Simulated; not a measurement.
```xyz
14

Si   -1.7831   -0.1431   -1.1769
C     0.8163    0.1312    2.2503
H    -1.4942   -0.1393   -2.6275
H    -1.2977   -1.3520   -0.4761
H    -3.2658   -0.1047   -1.0184
H     1.2390    0.8174   -1.7971
F    -1.3043    1.2131   -0.4570
H     0.6106   -0.9033    1.9742
N     0.9936   -0.0738   -1.3835
H     1.8640    0.3637    2.0544
H     0.6179    0.2641    3.3134
H     0.1736    0.7960    1.6739
H     1.4827   -0.7975   -1.8955
H     1.3474   -0.0721   -0.4343
```

The product side of a reaction path; geometry: PBE0-D4/def2-TZVP.

Level of theory: RKS PBE0-D4/def2-TZVPP.

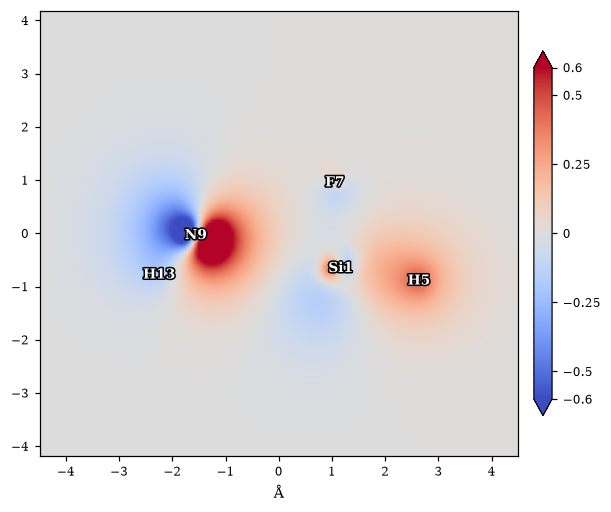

FH3Si···CH4···NH3. The HOMO on the plane of atoms H5, Si1 and F7 (values in Å⁻³ᐟ²; the overall sign is arbitrary).

> What is the character of this orbital?

Its weight (Hirshfeld) is mainly on N9 (about 55 %), Si1 (about 15 %) and H5 (about 10 %). Its energy is −7.93 eV.

The PBE0-D4/def2-TZVPP run behind this (14 atoms in its input) took 1.8 s of wall time on 8 threads of Intel Xeon Platinum 8375C. Command: `dft run in.yaml --threads 8 --pin off --events-out ev --progress --plain --max-ram 19148MiB`. The host was shared, so the time is rough. The program was a development build.
